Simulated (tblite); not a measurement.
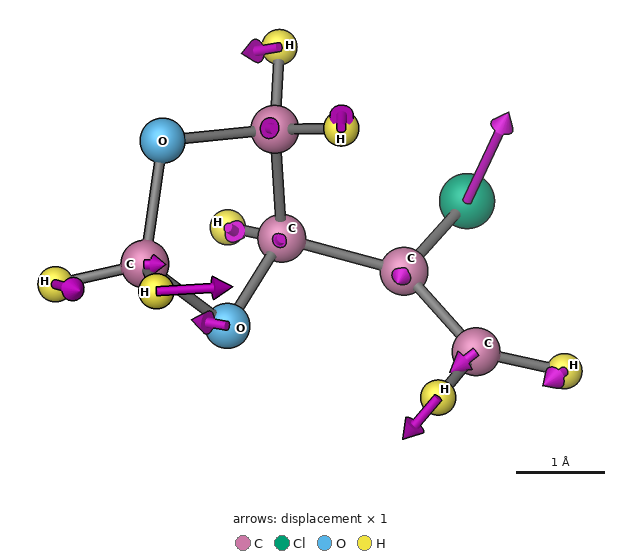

A relaxation of C5H7ClO2 (charge −1, multiplicity 2). The starting structure is drawn; purple arrows show the displacements, at their true length. The two geometries are superimposed by the best rigid fit.

A ball-and-stick model, seen at a tilt.

Computed with GFN2-xTB geometry optimisation, gas phase in tblite 0.8.0. 

Describe the change and its energy.

Answer. The energy falls by 26.5 kcal/mol in 140 geometry steps. The largest move after the best rigid fit is that of the Cl atom, 1.43 Å. Largest moves by element: Cl 1.43 Å, H 0.91 Å, O 0.51 Å, C 0.40 Å. Near-neighbour distances that change, for instance: C–Cl 1.725 → 2.461 Å, C–Cl 2.716 → 3.330 Å, C–Cl 2.753 → 3.140 Å, C–C 1.445 → 1.305 Å. Bonds break, among them: C–Cl (1.72 → 2.46 Å). Bond angles that change, for instance: C–C–C 124.7° → 133.1°, H–C–H 120.0° → 114.9°, C–C–H 119.0° → 123.5°. Groups turn about C–C by about 20°.

Timing: the GFN2-xTB geometry optimisation behind this (15 atoms in its input) needed 0.65 s (wall time) on one thread of AMD EPYC 9B45, with a peak memory of 0.18 GiB. The host was shared with other jobs, which can slow a run.
